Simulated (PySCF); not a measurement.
**NMR shielding calculation, with input and output: C$_{5}$H$_{7}$F$_{3}$O$_{2}$**

The run: NMR shielding calculation of C$_{5}$H$_{7}$F$_{3}$O$_{2}$. Method and program: GIAO PBE0/pcSseg-1 NMR shielding, non-relativistic, IEF-PCM tetrahydrofuran (PySCF 2.14.0).

The geometry comes from this level: PBE0-D3(BJ)/def2-SVP. It belongs to a series of runs on one base structure; here: solvent tetrahydrofuran. Figures and captions count atoms from 1; the log counts them from 0 in places.

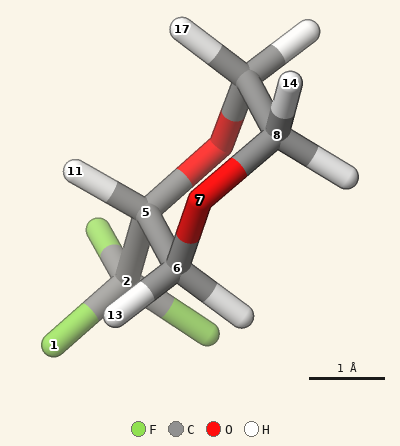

The structure (stick view, seen at an oblique angle; atoms are numbered from 1 in the order of the input). Bond lengths as drawn: C–C 1.51 to 1.52 Å, C–F 1.33 to 1.34 Å, C–H 1.10 to 1.11 Å and C–O 1.40 to 1.41 Å.

The input
```
{"job": {"kind": "nmr", "xc": "PBE0", "basis": "pcSseg-1", "solvent": "tetrahydrofuran", "pop": false}, "charge": 0, "multiplicity": 1}
F      2.984134    -0.058875    -0.631375
C      2.154747     0.232535     0.379128
F      2.260741    -0.741175     1.283099
F      2.574023     1.361283     0.941193
C      0.737417     0.364217    -0.144778
C      0.240434    -0.908376    -0.822053
O     -1.098914    -0.753293    -1.202603
C     -1.912144    -0.443123    -0.098217
C     -1.426056     0.825377     0.571240
O     -0.073722     0.697369     0.944650
H      0.748138     1.184713    -0.891684
H      0.357124    -1.754724    -0.116355
H      0.824692    -1.120471    -1.728057
H     -2.940359    -0.322013    -0.469786
H     -1.899782    -1.275369     0.634434
H     -1.994433     1.035690     1.488697
H     -1.549123     1.680773    -0.122798
```

The first line tells a small driver script what to run in PySCF; the rest is the geometry in Å.

Run on 1 CPU thread, shared host.

Launched with:
```bash
OMP_NUM_THREADS=1 python <driver script> task.json out
```

Output
```
coarse grid: 15200 points
cycle   1  E = -643.7018405760  dE =  1.782e+00  |g| = 1.072e+00  |ddm| = 3.646e+00
cycle   2  E = -643.4918834299  dE =  2.100e-01  |g| = 1.588e+00  |ddm| = 1.547e+00
cycle   3  E = -643.8929652811  dE = -4.011e-01  |g| = 7.491e-02  |ddm| = 1.002e+00
cycle   4  E = -643.8937403812  dE = -7.751e-04  |g| = 3.957e-02  |ddm| = 6.547e-02
cycle   5  E = -643.8940148218  dE = -2.744e-04  |g| = 1.196e-02  |ddm| = 2.962e-02
cycle   6  E = -643.8940361799  dE = -2.136e-05  |g| = 2.422e-03  |ddm| = 7.324e-03
cycle   7  E = -643.8940371982  dE = -1.018e-06  |g| = 4.761e-04  |ddm| = 2.079e-03
final grid: 150872 points
cycle   8  E = -643.9924540836  dE = -4.666e-05  |g| = 1.426e-02  |ddm| = 3.088e-02
cycle   9  E = -643.9924133241  dE =  4.076e-05  |g| = 2.114e-02  |ddm| = 2.004e-02
cycle  10  E = -643.9924902015  dE = -7.688e-05  |g| = 1.036e-03  |ddm| = 1.223e-02
cycle  11  E = -643.9924904282  dE = -2.267e-07  |g| = 2.438e-04  |ddm| = 1.084e-03
cycle  12  E = -643.9924904392  dE = -1.101e-08  |g| = 6.975e-05  |ddm| = 2.280e-04
cycle  13  E = -643.9924904398  dE = -5.978e-10  |g| = 2.369e-05  |ddm| = 5.089e-05
```

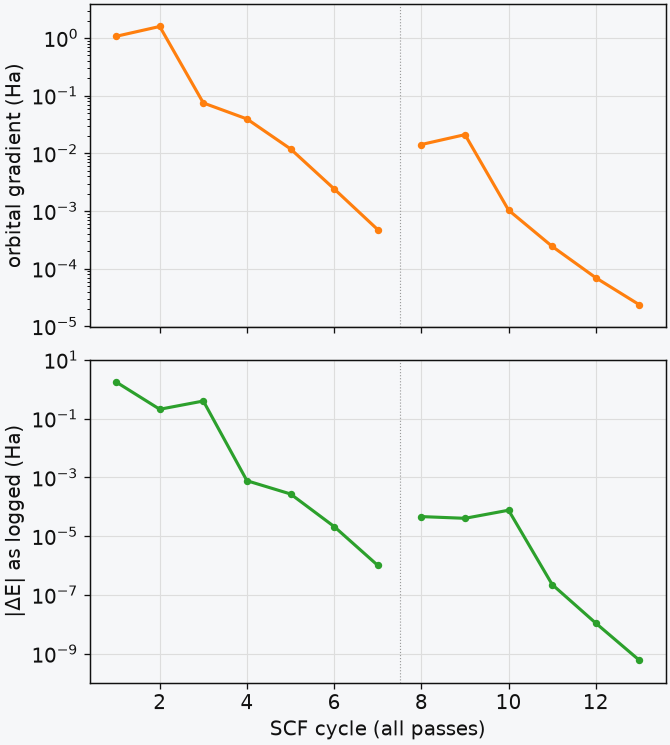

Convergence of the self-consistent field: orbital gradient and size of the energy change against the SCF cycle. The dotted line marks the change from a coarse to the final integration grid. The first 7 cycles use a coarse grid, the final grid takes over at cycle 8, and the field converges after 13 cycles in all.

```
converged SCF energy = -643.9924904398

GIAO shielding tensors (ppm)
atom      isotropic    diamagn.    paramagn.     s11        s22        s33       span
  0 F      269.696     472.339    -202.643    184.913    276.138    348.038    163.125
  1 C       55.783     246.027    -190.244     52.036     56.270     59.043      7.007
  2 F      277.238     474.419    -197.181    195.733    286.806    349.174    153.441
  3 F      266.867     471.418    -204.551    184.706    269.594    346.301    161.595
  4 C      110.509     248.393    -137.884     95.685    108.949    126.894     31.209
  5 C      118.731     246.308    -127.577     96.334    108.409    151.450     55.116
  6 O      310.764     395.890     -85.126    263.977    315.875    352.440     88.462
  7 C      117.254     246.758    -129.504     95.257    108.061    148.444     53.187
  8 C      116.886     245.347    -128.461     95.928    105.747    148.982     53.054
  9 O      297.050     398.985    -101.935    253.469    296.493    341.188     87.720
 10 H       27.411      30.719      -3.308     25.396     25.870     30.969      5.573
 11 H       27.692      30.141      -2.449     22.598     28.821     31.657      9.059
 12 H       27.455      29.239      -1.783     22.598     28.121     31.646      9.048
 13 H       27.675      27.860      -0.185     23.681     25.932     33.413      9.732
 14 H       27.624      29.353      -1.729     23.398     26.423     33.051      9.652
 15 H       27.537      28.416      -0.878     23.406     26.006     33.200      9.793
 16 H       27.486      29.304      -1.818     22.651     26.340     33.467     10.816
```

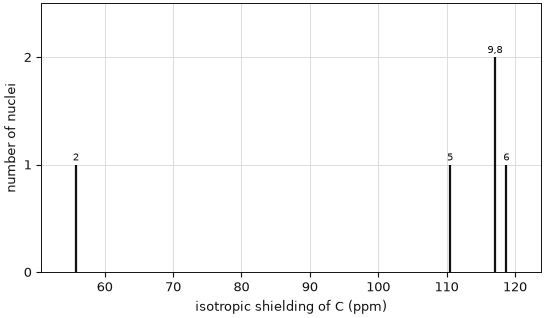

Isotropic shieldings of the carbon nuclei in this fixed geometry, labelled by atom number; shielding grows to the right, so chemical shift grows to the left. The least shielded is C2 (55.8 ppm), the most shielded C6 (118.7 ppm).

Key numbers

```tsv
quantity	value
outcome	converged
total energy	−643.992490 hartree
HOMO	−7.28 eV
LUMO	1.79 eV
dipole moment	2.72 D
isotropic shielding, F	266.9 to 277.2 ppm
isotropic shielding, C	55.8 to 118.7 ppm
isotropic shielding, O	297.1 to 310.8 ppm
isotropic shielding, H	27.4 to 27.7 ppm
wall time	42 s
peak memory	1 GiB
```

Hardware used: one thread of Intel Xeon Platinum 8259CL. The machine was shared with other jobs.
